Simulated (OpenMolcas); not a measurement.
## Single-point calculation of SiH

SiH, multiplicity 2, SMILES [SiH], computed with CASPT2/6-311G (OpenMolcas 26.06).

The geometry comes from this level: PBE0-D4/def2-TZVP.

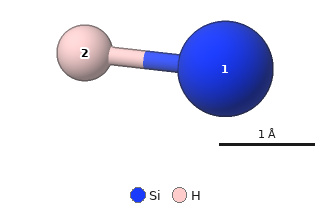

**Figure 1.** The input geometry (ball-and-stick view, seen at a tilt; atoms are numbered from 1 in the order of the input).

Input
```
&GATEWAY
BASLIB = $CurrDir
COORD
2
angstrom
Si       0.000000       0.000000      -0.007580
H        0.000000       0.000000       1.524140
BASIS = 6-311G
GROUP = NoSym
&SEWARD
&RASSCF
FILEORB = $CurrDir/step2.RasOrb
SPIN = 2
NACTEL = 5 0 0
INACTIVE = 5
RAS2 = 5
ORBLISTING = Nothing
ORBAPPEAR = Compact
&CASPT2
IPEA = 0
IMAGINARY = 0.1
FROZEN = 5
```

Machine: 1 thread of AMD EPYC (Zen 3), 192 GiB of memory available, shared host.

Launched with:
```bash
export MOLCAS_MEM=1860
pymolcas step4.input > step4.log
```

Output
```
--- Start Module: gateway ---

                                              &GATEWAY

                       available to each process: 1.9 GB of memory, 1 thread

 Basis Set     1 Label: SI.6-311G
 Basis set is read from library:.
 basistype.tbl is not found

 Basis Set     2 Label: H.6-311G
 Basis set is read from library:.
 basistype.tbl is not found

++    Symmetry information:
      ---------------------

                    Character Table for C1

                             E
                    a        1  x, y, xy, Rz, z, xz, Ry, yz, Rx, I
--

++    Basis set information:
      ----------------------

      Basis set label: SI.6-311G.........

      Electronic valence basis set:
      ------------------
      Associated Effective Charge  14.000000 au
      Associated Actual Charge     14.000000 au
      Nuclear Model: Point charge

      Shell  nPrim  nBasis  Cartesian Spherical Contaminant
         s      12       6        X
         p       9       5        X

      Basis set label: H.6-311G.........

      Electronic valence basis set:
      ------------------
      Associated Effective Charge   1.000000 au
      Associated Actual Charge      1.000000 au
      Nuclear Model: Point charge

      Shell  nPrim  nBasis  Cartesian Spherical Contaminant
         s       5       3        X
--

++    Molecular structure info:
      -------------------------

                    ************************************************
                    **** Cartesian Coordinates / bohr, angstrom ****
                    ************************************************

     Center  Label                x              y              z                     x              y              z
        1      SI1              0.000000       0.000000      -0.014324              0.000000       0.000000      -0.007580
        2      H2               0.000000       0.000000       2.880207              0.000000       0.000000       1.524140
--

            Nuclear Potential Energy              4.83670707 au

--- Stop Module: gateway /rc=_RC_ALL_IS_WELL_ ---

--- Start Module: seward ---

                                              &SEWARD

                       available to each process: 1.9 GB of memory, 1 thread

               SEWARD will generate:
                  Multipole Moment integrals up to order  2
                  Kinetic Energy integrals
                  Nuclear Attraction integrals (point charge)
                  One-Electron Hamiltonian integrals
                  Velocity integrals
                  Orbital angular momentum around (  0.0000   0.0000   0.0863 )
                  Velocity quadrupole around (  0.0000   0.0000   0.0863 )
                  Two-Electron Repulsion integrals

                   Integrals are discarded if absolute value <: 1.00E-14
                   Integral cutoff threshold is set to       <: 1.00E-16

            Nuclear Potential Energy              4.83670707 au

      Basis set specifications :
      Symmetry species         a
      Basis functions           24

--- Stop Module: seward /rc=_RC_ALL_IS_WELL_ ---
--- Module seward spent 1 second ---

--- Start Module: rasscf ---

                                              &RASSCF

                       available to each process: 1.9 GB of memory, 1 thread

      Header of the ONEINT file:
      --------------------------

      OrdInt status: non-squared

      Cartesian coordinates in angstrom:
      -----------------------------------------------------
      No.  Label        X            Y            Z
      -----------------------------------------------------
       1   SI1        0.00000000   0.00000000  -0.00758000
       2   H2         0.00000000   0.00000000   1.52414000
      -----------------------------------------------------
      Nuclear repulsion energy =    4.83670707

++    Wave function specifications:
      -----------------------------

      Number of closed shell electrons          10
      Number of electrons in active shells       5
      Max number of holes in RAS1 space          0
      Max nr of electrons in RAS3 space          0
      Number of inactive orbitals                5
      Number of active orbitals                  5
      Number of secondary orbitals              14
      Spin quantum number                      0.5
      State symmetry                             1
--

++    Orbital specifications:
      -----------------------

      Symmetry species                           1
                                                 a
      Frozen orbitals                            0
      Inactive orbitals                          5
      Active orbitals                            5
      RAS1 orbitals                              0
      RAS2 orbitals                              5
      RAS3 orbitals                              0
      Secondary orbitals                        14
      Deleted orbitals                           0
      Number of basis functions                 24
--

++    CI expansion specifications:
      ----------------------------

      Number of CSFs                            75
      Number of determinants                   100
      Number of root(s) required                 1
      Root chosen for geometry opt.              1
      CI root used                               1

      highest root included in the CI            1
      max. size of the explicit Hamiltonian     75
--

++    Optimization specifications:
      ----------------------------

      RASSCF algorithm: Conventional
      Maximum number of macro iterations       200
      Maximum number of SX iterations          100
      Threshold for RASSCF energy            1.000E-08
      Threshold for max MO rotation          1.000E-01
      Threshold for max BLB element          1.000E-04
      Level shift parameter                  5.000E-01
      Make Quasi-Newton update
--

      The MO-coefficients are taken from the file:
      step2.RasOrb
      Title: RASSCF average (pseudo-natural) orbitals

      Total molecular charge    0.00

      ************************************************************************************************************************
      *                                            Wave function control section                                             *
      ************************************************************************************************************************

                                         RASSCF iterations: Energy and convergence statistics
                                         ----------------------------------------------------

          iter iter root      energy       change     param      element    value   shift minimum  type update hh:mm:ss
 Nr of preliminary CI iterations:   1
        1   1    3    1  -289.44368458    0.00E+00   9.52E-06    6  19 1  3.83E-06   0.16   0.00    SX    NO    0:00:00
        2   1    3    1  -289.44368458   -3.54E-11   3.84E-06    6  19 1  1.00E-06   0.16   0.00    SX    NO    0:00:00
        3   1    2    1  -289.44368458   -5.97E-12  -1.79E-06    7  12 1 -4.75E-07   0.16   0.00    SX    NO    0:00:00
        4   1    2    1  -289.44368458   -1.14E-12  -8.63E-07    7  12 1 -2.45E-07   0.16   0.00    SX    NO    0:00:00
      Convergence after  4 iterations
        5   1    2    1  -289.44368458   -7.96E-13  -8.63E-07    7  12 1 -1.29E-07   0.16   0.00    SX    NO    0:00:00

      ************************************************************************************************************************
                                                      Wave function printout:
                       occupation of active orbitals, and spin coupling of open shells (u,d: Spin up or down)
      ************************************************************************************************************************

      Note: transformation to natural orbitals
      has been made, which may change the order of the CSFs.

      printout of CI-coefficients larger than  0.05 for root  1
      energy=    -289.443685
      conf/sym  11111     Coeff  Weight
             1  22u00  -0.98028 0.96094
            30  20u20  -0.12657 0.01602
            33  20u02  -0.05801 0.00337
            34  udu20  -0.06295 0.00396
            37  udu02   0.06980 0.00487
            41  02u02  -0.08791 0.00773

      Natural orbitals and occupation numbers for root  1
      sym 1:   1.971421   1.951496   1.000000   0.042645   0.034438

      ************************************************************************************************************************
      *                                                    Final results                                                     *
      ************************************************************************************************************************

++    Final optimization conditions:
      ------------------------------

      Average CI energy                            -289.44368458
      RASSCF energy for state  1                   -289.44368458
      Super-CI energy                                -0.00000000
      RASSCF energy change                           -0.00000000
      Max change in MO coefficients              -1.199E-06
      Max non-diagonal density matrix element    -8.627E-07
      Maximum BLB matrix element                 -1.294E-07
      (orbital pair   7,  12 in symmetry   1)
      Norm of electronic gradient            1.988E-07
--

      Final state energy(ies):
      ------------------------

::    RASSCF root number  1 Total energy:   -289.44368458
      Von Neumann Entropy (Root   1) =  0.77430

      Mulliken population analysis for root number:  1
      -----------------------------------------------

++    Molecular charges:
      ------------------

      Mulliken charges per centre
      ---------------------------

                SI1     H2
      Total   13.8302  1.1698

      N-E      0.1698 -0.1698

      Total electronic charge=   15.000000

      Total            charge=   -0.000000
--

      Expectation values of various properties for root number:  1
      -----------------------------------------------------------

++    Molecular properties:
      ---------------------

      Charge (e):
                      =   -0.0000
      Dipole Moment (debye):
      Origin of the operator (angstrom)=    0.0000    0.0000    0.0457
                   X= -6.7020E-14               Y= -2.6484E-14               Z=  3.6773E-01           Total=  3.6773E-01
      Quadrupole Moment (debye*angstrom):
      Origin of the operator (angstrom)=    0.0000    0.0000    0.0457
                  XX= -1.2000E+01              XY=  1.1502E+00              XZ=  3.8237E-14              YY= -1.6119E+01
                  YZ=  1.4433E-14              ZZ= -1.7396E+01
      In traceless form (debye*angstrom)
                  XX=  4.7574E+00              XY=  1.7252E+00              XZ=  5.7356E-14              YY= -1.4209E+00
                  YZ=  2.1649E-14              ZZ= -3.3365E+00
--

      Mulliken spin population analysis for root number:  1
      ---------------------------------------------------

++    Molecular charges:
      ------------------

      Mulliken spin population per centre
      ---------------------------

                SI1     H2
      Total    1.0376 -0.0376

      Total electronic spin=    1.000000
--

      Average orbitals are written to the RASORB file
      Natural orbitals for root   1 are written to the RASORB.1 file
      Spin density orbitals for root   1 are written to the SPDORB.1 file

--- Stop Module: rasscf /rc=_RC_ALL_IS_WELL_ ---

--- Start Module: caspt2 ---

                                              &CASPT2

                       available to each process: 1.9 GB of memory, 1 thread

 ###############################################################################
 ###    WARNING: User changed nr of frozen orbitals.                         ###
 ###############################################################################

++    Wave function specifications:
      -----------------------------

      Number of closed shell electrons           0
      Number of electrons in active shells       5
      Max number of holes in RAS1 space          0
      Max number of electrons in RAS3 space      0
      Number of inactive orbitals                0
      Number of active orbitals                  5
      Number of secondary orbitals              14
      Spin quantum number                      0.5
      State symmetry                             1
      Number of CSFs                            75
      Number of CASSCF root(s) available         1
      CASPT2 state passed to geometry opt.       1
      A file JOBMIX will be created
      This is a CASSCF or RASSCF reference function
--

++    Orbital specifications:
      -----------------------

      Symmetry species                           1
                                                 a
      Frozen orbitals                            5
      Inactive orbitals                          0
      Active orbitals                            5
      Secondary orbitals                        14
      Deleted orbitals                           0
      Number of basis functions                 24
--

++    CASPT2 specifications:
      ----------------------

      Type of calculation                        SS-CASPT2
      Fock operator                              state-specific
      IPEA shift                                 0.00
      Real shift                                 0.00
      Imaginary shift                            0.10
      The input orbitals will be transformed to quasi-canonical
--

--------------------------------------------------------------------------------
 Estimated memory requirements:
  POLY3 :                   254030
  RHS:                      262097
  SIGMA :                   257000
  PRPCTL:                        0
 Available workspace:    232488428

++ CASPT2 computation for group   1

********************************************************************************
 Multi-State initialization phase begins for group   1
--------------------------------------------------------------------------------
********************************************************************************
 Compute H0 matrices for state    1
--------------------------------------------------------------------------------
--------------------------------------------------------------------------------
 H0 matrices have been computed.

********************************************************************************
  CASPT2 EQUATION SOLUTION
--------------------------------------------------------------------------------

  Total nr of CASPT2 parameters:
   Before reduction:        4235
   After  reduction:        3612

 Variance of |WF0>:       0.0352108054

 The contributions to the second order correlation energy in atomic units.
-----------------------------------------------------------------------------------------------------------------------------
  IT.      VJTU        VJTI        ATVX        AIVX        VJAI        BVAT        BJAT        BJAI        TOTAL       RNORM
-----------------------------------------------------------------------------------------------------------------------------
   1     0.000000    0.000000   -0.004143    0.000000    0.000000   -0.009606    0.000000    0.000000   -0.013749    0.002836
   2     0.000000    0.000000   -0.004231    0.000000    0.000000   -0.009640    0.000000    0.000000   -0.013871    0.000270
   3     0.000000    0.000000   -0.004232    0.000000    0.000000   -0.009641    0.000000    0.000000   -0.013873    0.000040
   4     0.000000    0.000000   -0.004232    0.000000    0.000000   -0.009641    0.000000    0.000000   -0.013873    0.000005
-----------------------------------------------------------------------------------------------------------------------------

  FINAL CASPT2 RESULT:

      Reference energy:        -289.4436845791
      E2 (Non-variational):      -0.0138725029
      Shift correction:          -0.0000539301
      E2 (Variational):          -0.0139264330
      Total energy:            -289.4576110121
      Residual norm:              0.0000007660
      Reference weight:           0.99223

      Contributions to the CASPT2 correlation energy
      Active & Virtual Only:         -0.0138725029
      One Inactive Excited:           0.0000000000
      Two Inactive Excited:           0.0000000000

++ Denominators, etc.
--------------------------------------------------------------------------------------------------------------
 Report on small energy denominators, large coefficients, and large energy contributions.
CASE  SYMM ACTIVE-MIX  NON-ACTIVE INDICES          DENOMINATOR     RHS VALUE       COEFFICIENT     CONTRIBUTION
ATVX     1  Mu1.0001  Se1.011                       0.28492479     -0.00000000      0.00000000     -0.00000000
--

   (Skipping property calculation,
    use PROP keyword to activate)
--

  Total CASPT2 energies:
::    CASPT2 Root  1     Total energy:   -289.45761101

  A NEW JOBIPH FILE NAMED 'JOBMIX' IS PREPARED.
********************************************************************************
--- Stop Module: caspt2 /rc=_RC_ALL_IS_WELL_ ---

.##################.
.# Happy landing! #.
.##################.

    Timing: Wall=2.79 User=1.99 System=0.71
```

Key numbers

- outcome: converged
- total energy: −289.457611 hartree
- CASSCF energy: −289.443685 hartree
- basis functions: 24
- wall time: 3.3 s
- peak memory: 0.37 GiB
